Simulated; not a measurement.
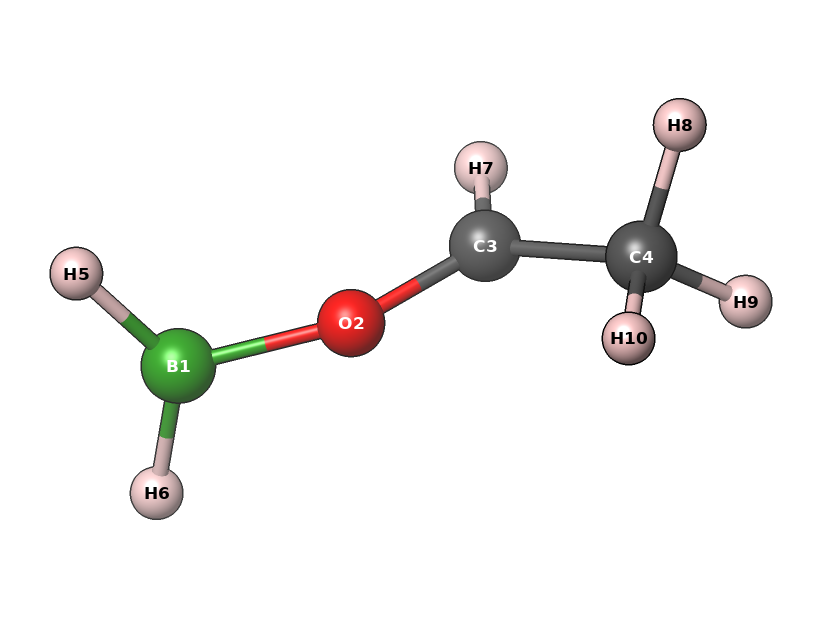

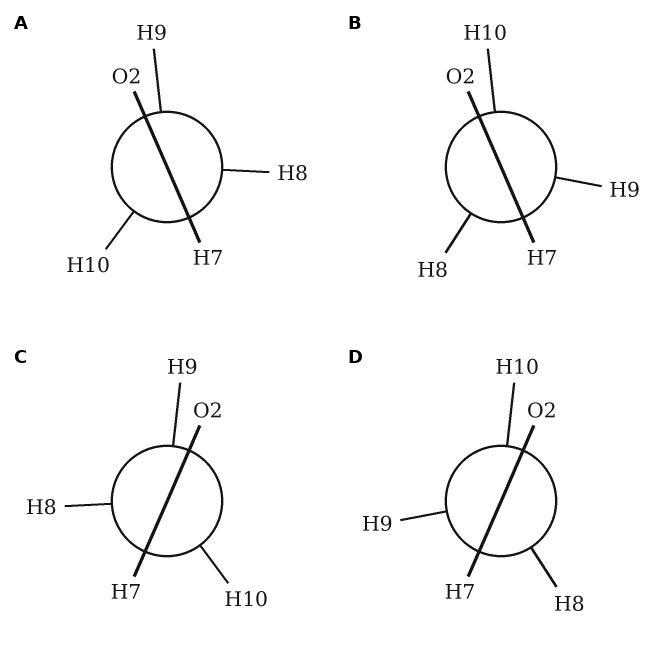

Depth is shown by fading: the farther an atom, the more it takes the colour of the background. Bonds that would overlap in a projection are set slightly apart. State: charge +1, singlet. Computed geometry: PBE0-D4/def2-TZVP optimisation. No frequency run is at hand to confirm it as a minimum.

Q: Which Newman projection shows the view along C3–C4, with C3 in front?

A: B. The torsion angle O2–C3–C4–H8 is −124°, anticlinal.

The PBE0-D4/def2-TZVP run behind this (10 atoms in its input) took 56 s of wall time on 2 threads of Arm Neoverse V2. The host was shared, and the program was a development build.
